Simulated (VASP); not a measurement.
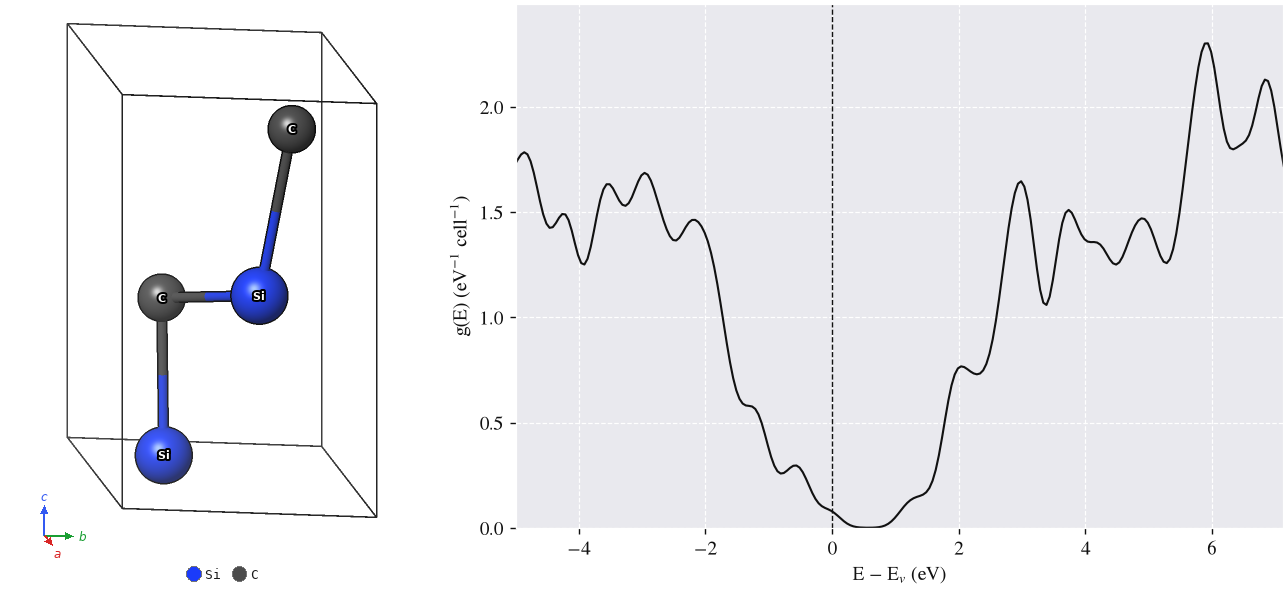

Density of states, beside the structure. Energies are counted from the top of the valence band. The curve is built from the levels of the k mesh with Gaussians 0.4 eV wide, which also blur the band edges.

System: SiC, space group P1 (No. 1), 4 atoms in the cell, wurtzite type, strained and displaced; a = 3.11 Å, b = 3.08 Å, c = 4.97 Å, α = 87.18°, β = 92.77°, γ = 120.94°.

VASP; DFT, r2SCAN, plane waves, PAW, 8×8×4 k mesh, 520 eV cutoff.

### Is there a gap at the Fermi level, and how wide?

There is a gap; over the k points computed it is 1.13 eV (indirect; the smallest direct gap is 3.30 eV).

The atoms aren't at rest in this cell (largest force 6.1 eV/Å), so the relaxed material can differ. The cell is at 9 GPa in this functional.

Time and hardware: the r2SCAN single point behind this (4 atoms in its input) took 90 s on one MPI rank of Intel Xeon 6975P-C. Command: `mpirun -np 1 vasp_std`. The host was shared, so the time is rough.
